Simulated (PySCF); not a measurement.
C4H9BOSi

```tsv
atom	x (Å)	y (Å)	z (Å)
C	3.2443	-0.0085	0.6889
B	1.7646	-0.4545	0.3353
O	0.8052	0.4678	0.4176
C	-0.5223	0.2655	0.2036
C	-1.3348	-0.6862	0.6794
C	-2.6935	-0.3412	0.1198
Si	-1.8878	1.1837	-0.7445
H	3.6485	-0.6136	1.4981
H	3.3053	1.0338	0.9898
H	3.9078	-0.1521	-0.1616
H	1.5209	-1.5601	-0.0122
H	-1.1109	-1.5171	1.3303
H	-3.0988	-1.1224	-0.5227
H	-3.4352	-0.1416	0.8927
H	-1.8322	1.1550	-2.2053
H	-2.2889	2.5004	-0.2531
```

Geometry: GFN2-xTB.

All numbers below come from PBE0/pcSseg-1, SCF density, gas phase, non-relativistic (PySCF 2.14.0).

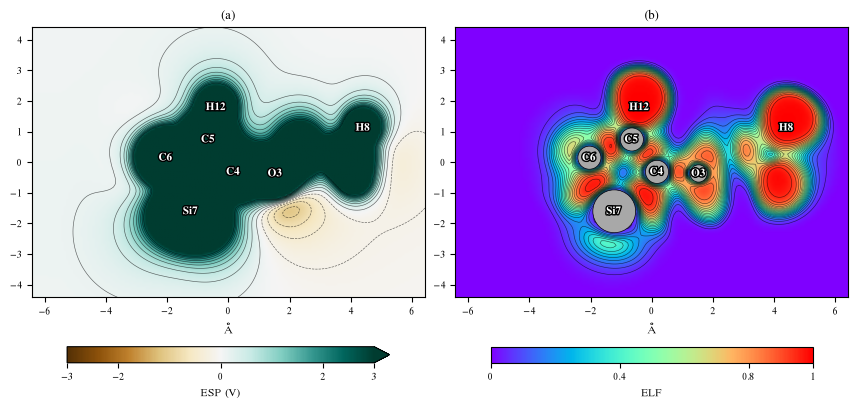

Figure 1. (a) molecular electrostatic potential; (b) ELF on the plane of atoms C4, Si7 and C6. Grey discs cover the atomic cores in the ELF map.

What does the map show?

The plane passes through O, C, Si and H nuclei. C–C (1.34 Å): the ELF peaks at about 0.90 between the atoms; a short, multiple covalent bond. C–O (1.36 Å): the ELF peaks at about 0.90 between the atoms: a shared but strongly polarised pair. C–Si (1.90 Å): the ELF peaks at about 0.95 between the atoms: a shared electron pair. C–H (1.08 Å): the ELF climbs to about 1 towards the hydrogen, as it does in any bond to H: a covalent bond by its length. C–C (1.51 Å): the ELF peaks at about 0.95 between the atoms: a shared electron pair. The ELF also peaks beside O3, away from the bonds: lone-pair regions. In this plane, outside the dense part of the molecule, the potential is most negative (−1.1 V) near O3.

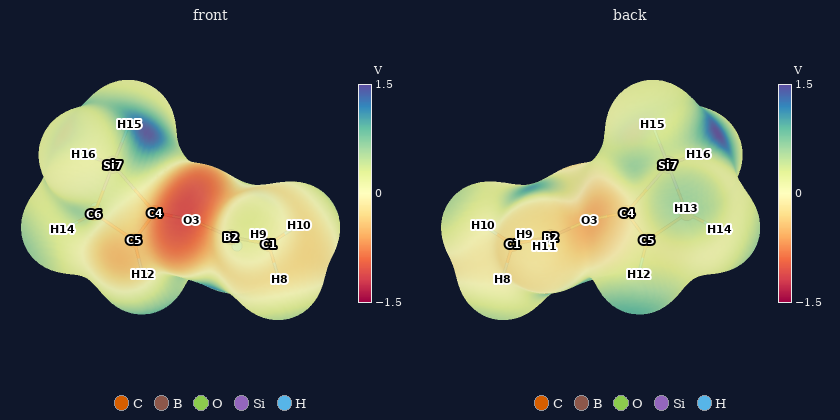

Figure 2. The electrostatic potential painted on the density surface at 0.002 e/bohr³, seen from the front and from behind; the colour scale runs from red (negative) to blue (positive).

Which sites attract a positive test charge, and which a negative one?

A positive charge is drawn to the negative regions and a negative charge to the positive ones. The most negative region (about −1.1 V) lies over O3, the most positive (about +1.4 V) over Si7. O3 is a likely acceptor of a hydrogen bond.

Timing: the PBE0/pcSseg-1 NMR shielding run behind this (16 atoms in its input) took 54 s of wall time on one thread of Arm Neoverse N1, with a peak memory of 0.77 GiB. The host was shared with other jobs, which can slow a run.
